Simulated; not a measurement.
## Single-point calculation of Mo3As

The run: single-point calculation of Mo3As (Pm-3m, 4 atoms in the cell). Method and program: DFT PBE, scalar-relativistic, plane waves, PAW, no spin polarisation.

The structure was made by swapping elements on the sites of another compound; it need not be a known phase. It belongs to a series of runs on one base structure; here: Cu3Au (L1_2) type (Pm-3m, No. 221).

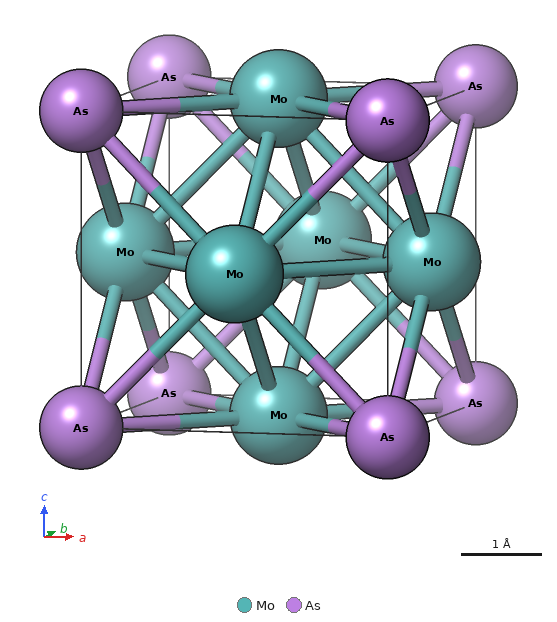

The structure (ball-and-stick view of the cell of the calculation, seen slightly off an axis).

### The input
```yaml
crystal:
  lattice:
    - [3.9897128101, 0.0, 0.0]
    - [0.0, 3.9897128101, 0.0]
    - [0.0, 0.0, 3.9897128101]
  atoms:
    - { symbol: Mo, position: [0.0, 0.5, 0.5] }
    - { symbol: Mo, position: [0.5, 0.0, 0.5] }
    - { symbol: Mo, position: [0.5, 0.5, 0.0] }
    - { symbol: As, position: [0.0, 0.0, 0.0] }
basis:
  ecutwfc: 420
kpoints:
  mp_grid: { grid: [4, 4, 4] }
hamiltonian:
  xc: pbe
scf:
  occupations: { method: gaussian, width: 0.1 }
  lower_state_search: "off"
output:
  forces: true
  stress: true
  eigenvalues: true
```

Hardware: 1 thread of Arm Neoverse V1, 24 GiB of memory available, shared host.

Run as:
```bash
dft run input.yaml --threads 1 --pin off --max-ram 2560MiB --backend cpu --events-out ev --progress --plain --runs-dir out
```

### What the program printed
```
Engine: dft, aarch64-unknown-linux-gnu
Pseudopotentials: kind: paw
Pseudopotential: Mo, paw, valence charge 14, recommended cutoff 420 eV (normal), Mo.paw
Pseudopotential: As, paw, valence charge 15, recommended cutoff 420 eV (normal), As.paw
Functional definition: PBE
  parameter kappa = 0.804
  parameter beta = 0.06672455060314922
  exchange = pbe_x(kappa = kappa, mu = beta*pi^2/3)
  correlation = pbe_c(beta = beta)
Crystal: 4 atoms, lattice volume = 63.507 Å³
Basis set: ecut = 420 eV, 1237 PW (Γ), exchange–correlation on 54×54×54 points (8 copies of the dense FFT grid, shifted against one another)
Bands: 35, of which v1, the nominal top of the filled ones, is band 29 counted from 1 (28 counted from 0)
Symmetry: 48 space group operations
Space group: Pm-3m (ITA 221), of the structure as read, at distance tolerance 4.0e-5 Å
k-points: 10 of 64
Non-local potential: Mo, projectors of the file, l = 0: 3, l = 1: 2, l = 2: 2, l = 3: 1
Non-local potential: As, projectors of the file, l = 0: 2, l = 1: 2, l = 2: 3, l = 3: 1
PAW form: soft (Blöchl's): semilocal exchange-correlation on the pseudo side does not see the compensation charge
PAW one-centre angular grid: Mo, 590 points (default); XC on 64 Gauss nodes
PAW one-centre angular grid: As, 590 points (default); XC on 64 Gauss nodes
Initial density: superposition of atomic densities (neutral atoms: chi_scale 0, normalization atom), corrected by the library's trained network
Initial wavefunctions: pseudopotential atomic-orbital guess
Functional: x = pbe(κ = 0.804, μ = 0.2195149727645171), c = pbe(β = 0.06672455060314922)
SCF iter   1: F=—  HF=-19723.141553 eV  |F-HF|=—  |Δ(HF+E_count)|=         —  Δρ=7.06e-3  dr2=1.16e-2  ethr=1.77e-3  ⟨swp⟩=5.4  Hψ=1322  notcnv=0
preconditioner: auto → Resta (q_TF=auto, 2.680 Å⁻¹)  ε∞=18.6  [insulator: Δε(μ)=0.229 eV  Ē_g=5.329 eV  σ=0.100 eV  W_gap=0.69  n_scr=18 (ndim 8)  ℏωp=22.3 eV  f_vac=0.000  D(μ)=1.13/eV (n_scr^D=6)  ε∞_Penn≈18.6]
SCF iter   2: F=—  HF=-19723.141538 eV  |F-HF|=—  |Δ(HF+E_count)|=   1.52e-5  Δρ=3.92e-3  dr2=3.74e-3  ethr=2.03e-5  ⟨swp⟩=1.5  Hψ=448  notcnv=0
SCF iter   3: F=—  HF=-19723.141321 eV  |F-HF|=—  |Δ(HF+E_count)|=   2.16e-4  Δρ=4.03e-4  dr2=9.72e-5  ethr=6.56e-6  ⟨swp⟩=2.0  Hψ=422  notcnv=0
SCF iter   4: F=—  HF=-19723.141284 eV  |F-HF|=—  |Δ(HF+E_count)|=   3.73e-5  Δρ=9.37e-5  dr2=5.42e-6  ethr=1.71e-7  ⟨swp⟩=2.0  Hψ=590  notcnv=0
SCF iter   5: F=—  HF=-19723.141279 eV  |F-HF|=—  |Δ(HF+E_count)|=   5.33e-6  Δρ=5.33e-5  dr2=1.24e-6  ethr=9.51e-9  ⟨swp⟩=2.0  Hψ=602  notcnv=0
SCF iter   6: F=-19723.141278 eV  HF=-19723.141279 eV  |F-HF|=3.13e-8  |Δ(HF+E_count)|=   2.48e-7  Δρ=1.31e-5  dr2=9.61e-8  ethr=1.75e-10  ⟨swp⟩=4.2  Hψ=1389  notcnv=0
SCF 1 converged in 6 iterations: F = -19723.141278 eV  dr2 = 9.61e-8
  greatest PAW one-centre occupation: 0.999 electrons in one spin orbital (limit 2), on the As atom at site 3 (counted from 0), in its partial waves of l = 2
```

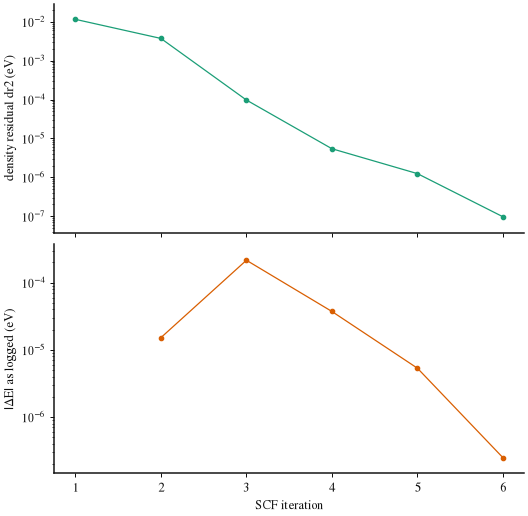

Convergence of the self-consistent field: density residual dr2 and size of the energy change against the SCF iteration. The residual falls at every step.

```
SCF converged after 6 iterations
Free energy (F): -19723.141278 eV
Harris-Foulkes:  -19723.141279 eV  (|F-HF|=3.13e-8)
Internal energy: -19723.135635 eV  (E = F + TS)
E sigma→0 (E₀):  -19723.138457 eV
Entropy (-TS):   -0.005644 eV (-1.411 meV/atom)
Fermi energy:    19.959968 eV
--- Per-component energies (eV) ---
  E_band       = -326.808476
  E_kinetic    = 1428.915342
  E_local      = -3692.085678  (includes V_loc(G=0)·N_el)
  E_nonlocal   = -236.935735
  E_hartree    = 1572.171307
  E_xc         = -629.398673
  E_vxc        = -766.160614  (∫ρ·V_xc dr)
  E_paw        = -11442.334497  (= ΣΔE_a)
  E_vpaw       = -204.892600  (= ΣTr[D̂ρ^β])
  E_aug_tail   = 0.000132  (compensation charges beyond the density's cutoff)
  E_ewald      = -6723.467833
  E_smearing   = -0.005644  (= −TS)
  E_closure    = 0.000000  (closes the sum)
  Σ components = -19723.141278   (vs F -19723.141278, Δ=0.00e0)
--- Forces (eV/Å), atoms counted from 1 ---
  atom   1  Mo     0.00000000    -0.00000000     0.00000000
  atom   2  Mo     0.00000000    -0.00000000     0.00000000
  atom   3  Mo     0.00000000    -0.00000000     0.00000000
  atom   4  As     0.00000000     0.00000000     0.00000000
  max |Σ_I F_I| component: 1.07e-28 eV/Å
--- Stress (GPa, compression-positive) ---
       -5.535700      -0.000000      -0.000000
       -0.000000      -5.535700       0.000000
       -0.000000       0.000000      -5.535700
  P = ⅓ Tr σ = -5.5357 GPa (-55.357 kbar)
--- Band table (eV; the first three rows and the last of 10) ---
  k-point 0: bands = ["-41.4134", "-41.1804", "-41.1804", "-16.8110", "-16.8110", "-16.8110", "-16.8090", "-16.8090", "-15.8502", "-15.8502", "-15.8502", "-15.3383", "-15.3383", "-15.3383", "-14.9344", "-14.9344", "-14.9344", "6.5200", "13.9426", "15.4716", "15.4716", "15.7543", "15.7543", "15.7543", "17.2296", "17.2296", "17.2296", "19.8470", "19.8470", "19.8470", "20.9069", "21.9646", "21.9646", "23.1433", "23.8834"]
  k-point 1: bands = ["-41.3838", "-41.2101", "-41.1800", "-16.8175", "-16.8175", "-16.8129", "-16.8110", "-16.8083", "-15.7737", "-15.7737", "-15.7410", "-15.3650", "-15.3650", "-15.3444", "-15.0759", "-14.9828", "-14.9828", "6.9528", "13.8464", "14.6947", "15.3516", "15.3516", "16.0253", "16.1916", "17.5521", "17.5521", "17.5926", "19.2888", "20.9068", "20.9068", "20.9940", "21.8455", "22.2666", "22.2754", "22.4261"]
  k-point 2: bands = ["-41.3358", "-41.2583", "-41.1796", "-16.8238", "-16.8238", "-16.8169", "-16.8110", "-16.8076", "-15.6638", "-15.6638", "-15.5356", "-15.4267", "-15.4267", "-15.3505", "-15.3134", "-15.0297", "-15.0297", "7.5085", "12.5580", "14.9910", "14.9910", "15.5592", "16.3993", "17.3263", "18.5015", "18.5015", "18.5447", "18.6522", "19.7478", "19.9238", "19.9238", "20.5128", "21.3379", "22.1677", "23.4026"]
  k-point 9: bands = ["-41.2564", "-41.2564", "-41.2564", "-16.8110", "-16.8110", "-16.8110", "-16.8069", "-16.8069", "-16.0738", "-15.8348", "-15.8348", "-15.8348", "-15.0354", "-15.0354", "-15.0354", "-14.9069", "-14.9069", "7.3813", "15.4287", "15.4287", "15.4287", "15.6621", "15.6621", "15.6621", "18.2503", "18.2503", "18.2503", "19.7600", "19.7600", "19.7600", "20.2035", "20.6392", "20.6392", "20.9604", "23.2476"]
```

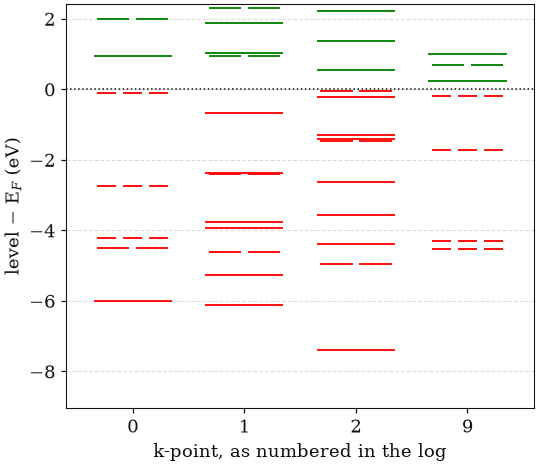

Kohn–Sham levels near the Fermi level (dotted) at the few k-points that the log prints; levels within 0.02 eV of each other stand side by side. The system is metallic on the full mesh.

### Results in brief

```csv
quantity,value
outcome,converged
space group (tolerance 0.01 Å),Pm-3m (221)
electrons treated,57
free energy,−19723.1413 eV
Fermi energy,19.960 eV
gap on the k-point mesh,none (metallic)
pressure,−5.54 GPa
largest force (length of the vector),under 0.001 eV/Å
wall time,1.5 s
peak memory,0.3 GiB
```

### Remarks

The cell is under a tension of 5.5 GPa at this level, so it is not at its equilibrium volume.
